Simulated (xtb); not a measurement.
# C3H4O2 (SMILES O=C/C=C\O) at GFN1-xTB

What is the vertical ionisation energy of C3H4O2 at GFN1-xTB? 

The calculation is run with xtb 6.7.1.

10 further runs of the same task are left out: 10 set aside as unsound or not needed.

**1. The molecule**

C3H4O2 has 9 atoms, charge 0, and is taken as a singlet. SMILES: `O=C/C=C\O`. The coordinates come from a PBE0-D4/def2-TZVP relaxation. This is one conformer, not always the lowest.

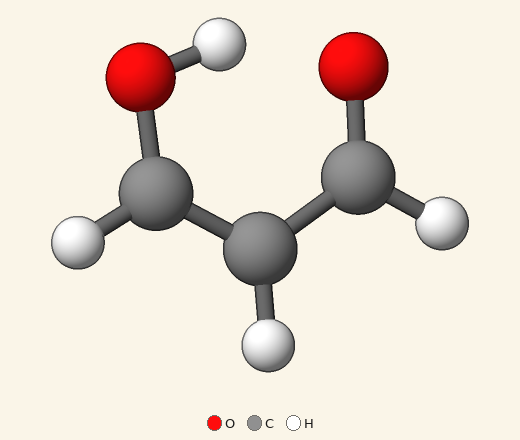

Viewed from a chosen angle; oxygen red, carbon grey, hydrogen white.

**2. Energy and forces at GFN1-xTB**

Input file detailed.inp:

```
$chrg 0
$spin 0
$end
```

Input file in.coord:

```
$coord angs
    -0.7051000     1.5937000     0.1765000  O
     0.4458000     1.1459000     0.1807000  C
     0.7488000    -0.2386000     0.0086000  C
    -0.2791000    -1.1133000    -0.1702000  C
    -1.5345000    -0.7551000    -0.1930000  O
     1.2879000     1.8434000     0.3238000  H
     1.7712000    -0.5871000     0.0192000  H
    -0.1196000    -2.1803000    -0.3072000  H
    -1.5268000     0.2451000    -0.0554000  H
$end
```

Command:

```
xtb in.coord -I detailed.inp --gfn 1 --grad > out.txt 2> xtb.err
```

The log of the run:

```text
* xtb version 6.7.1
[...]
          :  # basis functions                  28          :
[...]
          :  # electrons                        28          :
[...]
          :  Hamiltonian                  GFN1-xTB          :
[...]
          :  net charge                          0          :
          :  unpaired electrons                  0          :
[...]
   *** convergence criteria satisfied after 10 iterations ***
[...]
         ::                     SUMMARY                     ::
         :::::::::::::::::::::::::::::::::::::::::::::::::::::
         :: total energy             -17.861251548580 Eh    ::
         :: gradient norm              0.018626212283 Eh/a0 ::
         :: HOMO-LUMO gap              3.415193551136 eV    ::
         ::.................................................::
         :: SCC energy               -18.034566752139 Eh    ::
         :: -> electrostatic           0.082554069217 Eh    ::
         :: repulsion energy           0.175843394519 Eh    ::
         :: dispersion energy         -0.002528190960 Eh    ::
         :: halogen bond corr.         0.000000000000 Eh    ::
         :: add. restraining           0.000000000000 Eh    ::
         :: total charge              -0.000000000000 e     ::
         :::::::::::::::::::::::::::::::::::::::::::::::::::::
[...]
        14        2.0000           -0.4465564             -12.1514 (HOMO)
        15                         -0.3210504              -8.7362 (LUMO)
[...]
     #   Z sym  total        # sym  WBO       # sym  WBO       # sym  WBO
 ---------------------------------------------------------------------------
     1   8 O    2.016 --     2 C    1.645     9 H    0.125
     2   6 C    3.880 --     1 O    1.645     3 C    1.204     6 H    0.951
     3   6 C    3.960 --     4 C    1.587     2 C    1.204     7 H    0.974
                             5 O    0.107
     4   6 C    3.896 --     3 C    1.587     5 O    1.230     8 H    0.965
     5   8 O    2.168 --     4 C    1.230     9 H    0.719     3 C    0.107
     6   1 H    1.011 --     2 C    0.951
     7   1 H    0.999 --     3 C    0.974
     8   1 H    1.007 --     4 C    0.965
     9   1 H    0.857 --     5 O    0.719     1 O    0.125
 ---------------------------------------------------------------------------
[...]
          | TOTAL ENERGY              -17.861251548580 Eh   |
          | GRADIENT NORM               0.018626212283 Eh/α |
          | HOMO-LUMO GAP               3.415193551136 eV   |
           -------------------------------------------------
[...]
```

Standard error:

```text
normal termination of xtb
```

It took 0.042 s on 1 thread of Intel Xeon Platinum 8259CL at 2.50GHz (Skylake/Cascade Lake), shared host.

**3. The doublet cation at the same level**

Input file coord:

```
$coord
     -1.332445890474      3.011656524816      0.333536660996  o
      0.842439906358      2.165437166209      0.341473510720  c
      1.415026922120     -0.450888653336      0.016251644672  c
     -0.527422561383     -2.103832094546     -0.321631386411  c
     -2.899784738238     -1.426932196705     -0.364717142053  o
      2.433778275906      3.483521138135      0.611893319154  h
      3.347082911937     -1.109458207768      0.036282741593  h
     -0.226011244505     -4.120169869522     -0.580523865485  h
     -2.885233847079      0.463171873146     -0.104690827304  h
$end
```

Command:

```
xtb coord --chrg 1 -u 1 --grad --json --gfn 1 > out.txt
```

The log of the run:

```text
* xtb version 6.7.1
[...]
          :  # basis functions                  28          :
[...]
          :  # electrons                        27          :
[...]
          :  Hamiltonian                  GFN1-xTB          :
[...]
          :  net charge                          1          :
          :  unpaired electrons                  1          :
[...]
   *** convergence criteria satisfied after 15 iterations ***
[...]
         ::                     SUMMARY                     ::
         :::::::::::::::::::::::::::::::::::::::::::::::::::::
         :: total energy             -17.280460799513 Eh    ::
         :: gradient norm              0.098356016946 Eh/a0 ::
         :: HOMO-LUMO gap              3.452574918149 eV    ::
         ::.................................................::
         :: SCC energy               -17.453776003067 Eh    ::
         :: -> electrostatic           0.190664889939 Eh    ::
         :: repulsion energy           0.175843394515 Eh    ::
         :: dispersion energy         -0.002528190960 Eh    ::
         :: halogen bond corr.         0.000000000000 Eh    ::
         :: add. restraining           0.000000000000 Eh    ::
         :: total charge               1.000000000000 e     ::
         :::::::::::::::::::::::::::::::::::::::::::::::::::::
[...]
        14        1.2288           -0.7133123             -19.4102 (HOMO)
        15                         -0.5864325             -15.9576 (LUMO)
[...]
     #   Z sym  total        # sym  WBO       # sym  WBO       # sym  WBO
 ---------------------------------------------------------------------------
     1   8 o    2.094 --     2 c    1.708     9 h    0.117
     2   6 c    3.778 --     1 o    1.708     3 c    1.143     6 h    0.819
     3   6 c    3.699 --     4 c    1.423     2 c    1.143     7 h    0.957
     4   6 c    3.782 --     3 c    1.423     5 o    1.340     8 h    0.881
     5   8 o    2.228 --     4 c    1.340     9 h    0.691
     6   1 h    0.903 --     2 c    0.819
     7   1 h    0.980 --     3 c    0.957
     8   1 h    0.947 --     4 c    0.881
     9   1 h    0.819 --     5 o    0.691     1 o    0.117
 ---------------------------------------------------------------------------
[...]
          | TOTAL ENERGY              -17.280460799513 Eh   |
          | GRADIENT NORM               0.098356016946 Eh/α |
          | HOMO-LUMO GAP               3.452574918149 eV   |
           -------------------------------------------------
[...]
```

Standard error:

```text
normal termination of xtb
```

It took 0.046 s on 1 thread of Intel Xeon Platinum 8259CL at 2.50GHz (Skylake/Cascade Lake), shared host.

**4. Summary of results**

At GFN1-xTB:

```
                                          quantity         value
                      singlet C3H4O2: total energy  -17.86125 Eh
                     singlet C3H4O2: dipole moment        3.70 D
                       singlet C3H4O2: HOMO energy     -12.15 eV
                       singlet C3H4O2: LUMO energy      -8.74 eV
                     singlet C3H4O2: HOMO–LUMO gap       3.42 eV
                 singlet C3H4O2: dispersion energy  -6.64 kJ/mol
          singlet C3H4O2: largest force on an atom    0.716 eV/Å
                      doublet cation: total energy  -17.28046 Eh
       doublet cation: HOMO energy (partly filled)     -19.41 eV
                       doublet cation: LUMO energy     -15.96 eV
                 doublet cation: dispersion energy  -6.64 kJ/mol
          doublet cation: largest force on an atom    2.735 eV/Å
vertical ionisation energy (to the doublet cation)     15.804 eV
```

**Reading.** The vertical ionisation energy comes to 15.80 eV (364 kcal/mol). The largest force (singlet C3H4O2) is 0.72 eV/Å: the shape isn't a stationary point for this species at this level. No empirical shift is applied, and without it xTB methods put this difference several eV too high. Mulliken charges (singlet C3H4O2) run from -0.53 on O1 to +0.40 on H9.
